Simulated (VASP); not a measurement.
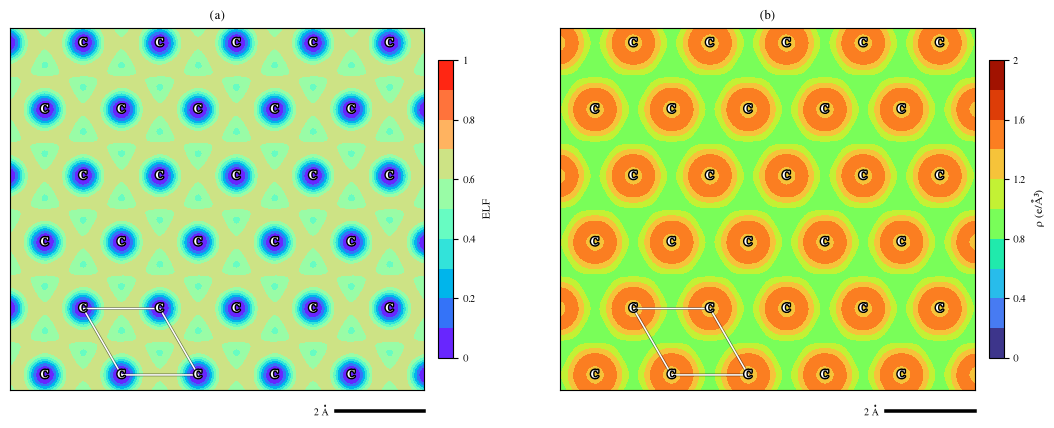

Figure 1: C. (a) ELF; (b) valence electron density on the (001) plane of the conventional cell.

Space group P6₃/mmc; a generated structure, not necessarily the stable one.

Level of theory: VASP 6.6.1, Kohn-Sham DFT of a periodic cell, revPBE, VASP PAW PBE potentials, recommended.

Core electrons are frozen (PAW), and the valence fields are smoothed inside the atomic spheres.

> What does the map show?

The plane passes through C nuclei.
C–C (1.73 Å): the density is about 0.95 e/Å³ at the midpoint; the ELF peaks at about 0.65 between the atoms.
Between the atoms the lowest density in this plane is 0.8 e/Å³.

The revPBE single point behind this (2 atoms in its input) took 86 s (wall time) on one MPI rank of Intel Xeon Platinum 8488C (Sapphire Rapids). The host was shared with other jobs, which can slow a run.
